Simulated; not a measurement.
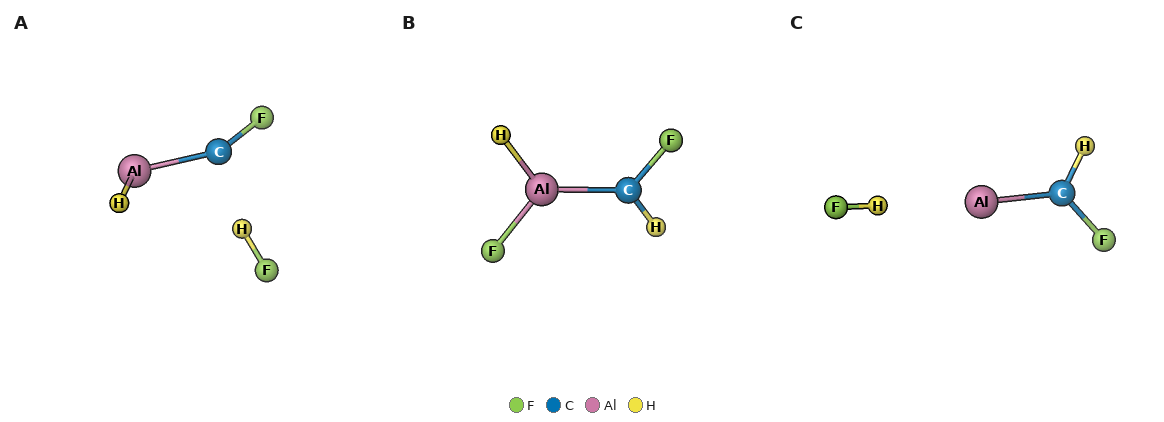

3 stationary structures of one formula. The species has charge −1 and is a spin singlet. Geometries: PBE0-D4/def2-TZVPD. Electronic energies: RHF-CCSD(T) (frozen core)/def2-TZVPPD, without zero-point energy. No frequency run is at hand to confirm each as a minimum.

Question: Which structure is the most stable?

Answer: B is lowest (Cs); C lies 2.387 eV above it, A lies 3.555 eV above it (C1).

Time and hardware: 3 timed runs behind this (CCSD(T)/def2-TZVPPD; inputs of 6 atoms) took 76 to 88 s of wall time each, on 2 threads of Arm Neoverse V1. The hosts were shared with other jobs. The program was a development build.
